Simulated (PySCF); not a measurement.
## C₆H₅FO: NMR shielding calculation

- system: C₆H₅FO, SMILES C=C(C)c1c(F)c1=O
- method: GIAO PBE0/pcseg-1 NMR shielding, non-relativistic, gas phase (PySCF 2.14.0)

The geometry comes from this level: GFN2-xTB. It belongs to a series of runs on one base structure; here: PBE0/pcseg-1; guess huckel; level_shift 0.2. Figures and captions count atoms from 1; the log counts them from 0 in places.

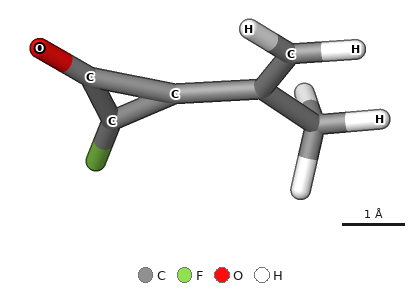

Fig. 1: The structure (stick view, seen at a tilt). Bond lengths as drawn: C–C 1.34 to 1.50 Å, C–F 1.32 Å, C–H 1.08 to 1.09 Å and C–O 1.19 Å.

The input:
```
{"job": {"kind": "nmr", "xc": "PBE0", "basis": "pcseg-1", "pop": false, "scf": {"guess": "huckel", "level_shift": 0.2}}, "charge": 0, "multiplicity": 1}
C     -1.167137     1.276033     0.566841
C     -0.565759     0.199729     0.054418
C     -1.290516    -0.934268    -0.605539
C      0.862725     0.088147     0.124614
C      1.967928    -0.628224    -0.196353
F      2.376394    -1.723868    -0.816322
C      2.171024     0.572048     0.535338
O      2.872039     1.367957     1.076827
H     -0.599448     2.062565     1.033322
H     -2.235902     1.397182     0.527710
H     -1.100691    -1.862244    -0.067818
H     -0.934466    -1.064385    -1.626306
H     -2.360579    -0.750187    -0.624462
```

The first line tells a small driver script what to run in PySCF; the rest is the geometry in Å.

Hardware: 1 CPU thread, shared host.

Run as:
```bash
OMP_NUM_THREADS=1 python <driver script> task.json out
```

The program's output:
```
final grid: 116920 points
cycle   1  E = -400.9932523423  dE =  1.433e+00  |g| = 5.163e+00  |ddm| = 6.738e+00
cycle   2  E = -394.9030874563  dE =  6.090e+00  |g| = 6.436e+00  |ddm| = 3.166e+01
cycle   3  E = -405.7355336742  dE = -1.083e+01  |g| = 1.219e+00  |ddm| = 3.145e+01
cycle   4  E = -405.8864815746  dE = -1.509e-01  |g| = 9.033e-01  |ddm| = 2.679e+00
cycle   5  E = -406.0434559506  dE = -1.570e-01  |g| = 2.979e-01  |ddm| = 8.618e-01
cycle   6  E = -406.0657614826  dE = -2.231e-02  |g| = 1.129e-01  |ddm| = 4.755e-01
cycle   7  E = -406.0688867037  dE = -3.125e-03  |g| = 2.513e-02  |ddm| = 2.342e-01
cycle   8  E = -406.0690098477  dE = -1.231e-04  |g| = 1.467e-02  |ddm| = 5.050e-02
cycle   9  E = -406.0690563516  dE = -4.650e-05  |g| = 7.026e-03  |ddm| = 2.162e-02
cycle  10  E = -406.0690685553  dE = -1.220e-05  |g| = 1.594e-03  |ddm| = 1.295e-02
cycle  11  E = -406.0690695779  dE = -1.023e-06  |g| = 5.888e-04  |ddm| = 4.261e-03
cycle  12  E = -406.0690697453  dE = -1.674e-07  |g| = 1.940e-04  |ddm| = 1.772e-03
cycle  13  E = -406.0690697714  dE = -2.611e-08  |g| = 1.045e-04  |ddm| = 6.178e-04
cycle  14  E = -406.0690697772  dE = -5.744e-09  |g| = 4.318e-05  |ddm| = 2.396e-04
cycle  15  E = -406.0690697784  dE = -1.190e-09  |g| = 1.740e-05  |ddm| = 1.301e-04
cycle  16  E = -406.0690697785  dE = -1.859e-10  |g| = 4.867e-06  |ddm| = 5.480e-05
level shift removed, Fock matrix diagonalised once more
converged SCF energy = -406.0690697785

GIAO shielding tensors (ppm)
atom      isotropic    diamagn.    paramagn.     s11        s22        s33       span
  0 C       57.554     254.216    -196.662    -48.822     60.370    161.114    209.935
  1 C       60.936     259.233    -198.296    -50.885     66.355    167.339    218.224
  2 C      172.320     245.061     -72.741    156.103    164.626    196.231     40.128
  3 C       47.720     252.079    -204.359    -90.535     95.458    138.238    228.772
  4 C       36.979     251.411    -214.432    -18.890     24.510    105.316    124.205
  5 F      263.269     472.584    -209.315     57.441    265.369    466.997    409.556
  6 C       56.140     254.265    -198.126    -63.446    110.917    120.949    184.395
  7 O       53.357     396.804    -343.447   -121.021   -116.088    397.180    518.201
  8 H       25.450      31.435      -5.985     22.308     24.393     29.650      7.342
  9 H       25.709      30.444      -4.735     22.542     25.186     29.398      6.856
 10 H       29.552      28.793       0.759     26.000     28.195     34.461      8.461
 11 H       29.539      28.869       0.670     25.861     28.354     34.403      8.542
 12 H       29.792      29.077       0.715     25.783     28.555     35.036      9.253
```

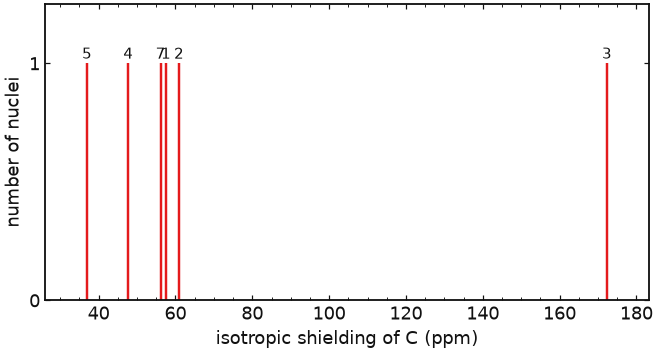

Fig. 2: Isotropic shieldings of the carbon nuclei in this fixed geometry, labelled by atom number; shielding grows to the right, so chemical shift grows to the left. The least shielded is C5 (37.0 ppm), the most shielded C3 (172.3 ppm).

Key numbers:

| quantity | value |
| --- | --- |
| outcome | converged |
| total energy | −406.069070 hartree |
| HOMO | −7.41 eV |
| LUMO | −1.86 eV |
| dipole moment | 4.40 D |
| isotropic shielding, C | 37.0 to 172.3 ppm |
| isotropic shielding, F | 263.3 ppm |
| isotropic shielding, O | 53.4 ppm |
| isotropic shielding, H | 25.5 to 29.8 ppm |
| wall time | 24 s |
| peak memory | 0.68 GiB |

Notes:

Settings chosen away from the usual ones: PBE0/pcseg-1; guess huckel; level_shift 0.2.

Hardware used: one thread of Intel Xeon Platinum 8488C. The machine was shared with other jobs.
